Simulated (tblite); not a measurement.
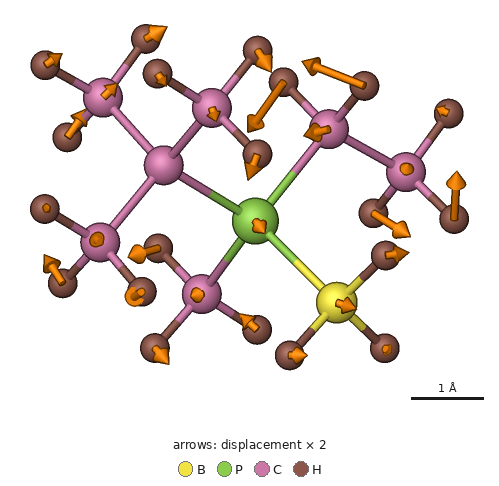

This is a relaxation of C$_{7}$H$_{20}$BP. The starting structure is drawn; orange arrows show the displacements, magnified 2 times. The two geometries are superimposed by the best rigid fit.

A ball-and-stick model, seen from a free direction.

All numbers below come from tblite 0.8.0, GFN2-xTB geometry optimisation, gas phase. 

### Atoms of which element are displaced furthest, and by how much?

Hydrogen: up to 0.55 Å, against 0.23 Å for carbon.

### What did the optimiser do to the structure, and how much energy did it gain?

The energy falls by 44.0 kJ/mol in 143 geometry steps. An H atom moves most after the best rigid fit: 0.55 Å. Largest moves by element: H 0.55 Å, C 0.23 Å, B 0.17 Å, P 0.15 Å. Among the contacts that change: C–H 1.125 → 1.090 Å, C–P 1.850 → 1.884 Å, C–P 1.814 → 1.837 Å, C–H 1.108 → 1.087 Å. Bond angles that change, for instance: C–P–C 108.9° → 101.5°, B–P–C 108.5° → 115.6°, C–P–C 111.3° → 104.5°.

The GFN2-xTB geometry optimisation behind this (29 atoms in its input) took 1.1 s of wall time on one thread of AMD EPYC 9R45, with a peak memory of 0.18 GiB. The host was shared, so the time is rough.
